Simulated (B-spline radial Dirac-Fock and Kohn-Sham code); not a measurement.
The ion Es³⁺ in the configuration [Rn] 5f9 7s1, which is not the ground configuration. Method: the impulse approximation on Dirac–Fock orbitals (average of configuration) (computed with a radial B-spline solver). Open shells are averaged over j.

Predict the main features of the following plot. Compton profiles of the subshells 1s1/2, 2s1/2, 6p3/2 and 7s1/2, per electron.

1s1/2: J(0) = 0.00658, half width 62 a.u., ⟨p⟩ = 129 a.u.; 2s1/2: J(0) = 0.0238, half width 17 a.u., ⟨p⟩ = 45.8 a.u.; 6p3/2: J(0) = 0.372, half width 1.2 a.u., ⟨p⟩ = 2.30 a.u.; 7s1/2: J(0) = 1.12, half width 0.34 a.u., ⟨p⟩ = 1.03 a.u. Of these the tallest at pz = 0 is 7s1/2.

Here it is:

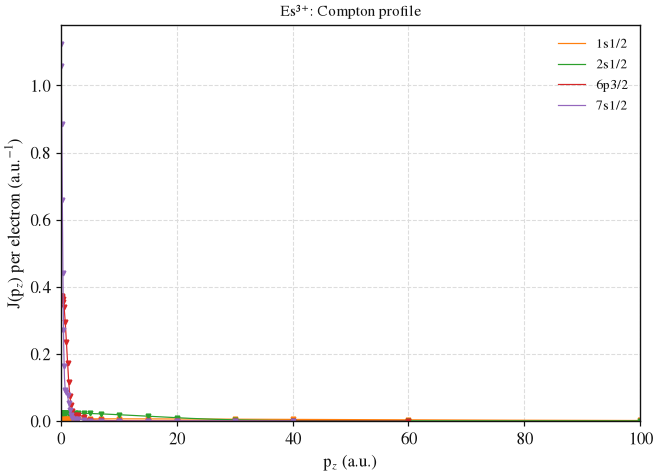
